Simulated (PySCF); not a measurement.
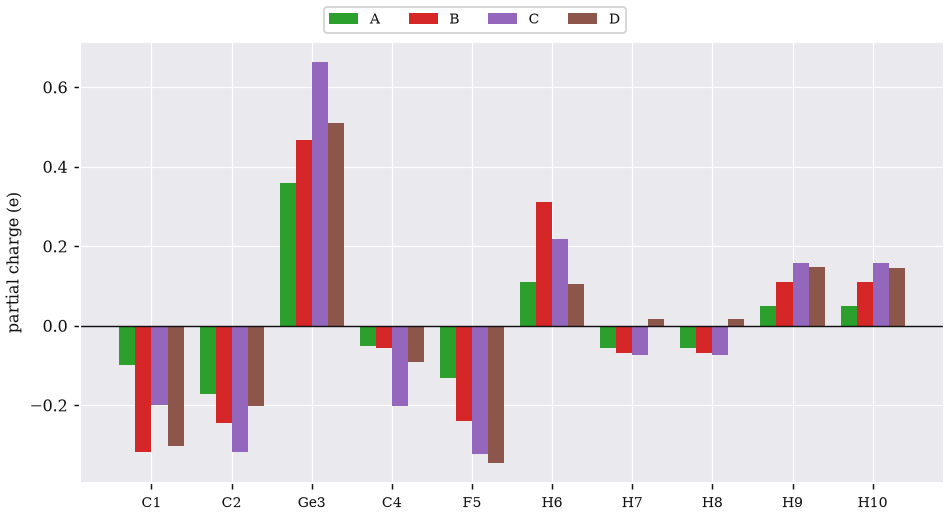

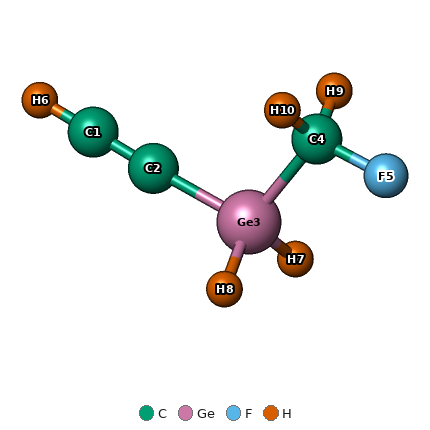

Atomic charges of C₃H₅FGe, SMILES C#[C][GeH2][CH2]F, singlet by 4 schemes, PBE0/pcSseg-1 (IEF-PCM chloroform) in PySCF 2.14.0, at a PBE0-D3(BJ)/def2-SVP geometry (no frequency check).

> The schemes are ESP fit, Hirshfeld, IAO and Mulliken. Which series is which?

A: Hirshfeld (Ge3 0.36 e); B: ESP fit (Ge3 0.47 e); C: IAO (Ge3 0.66 e); D: Mulliken (Ge3 0.51 e).

Caveats: one conformer of a flexible molecule.

Timing: the PBE0/pcSseg-1 NMR shielding run behind this (10 atoms in its input) took 24 s (wall time) on one thread of Arm Neoverse N1, with a peak memory of 0.75 GiB. The host was shared with other jobs, which can slow a run.
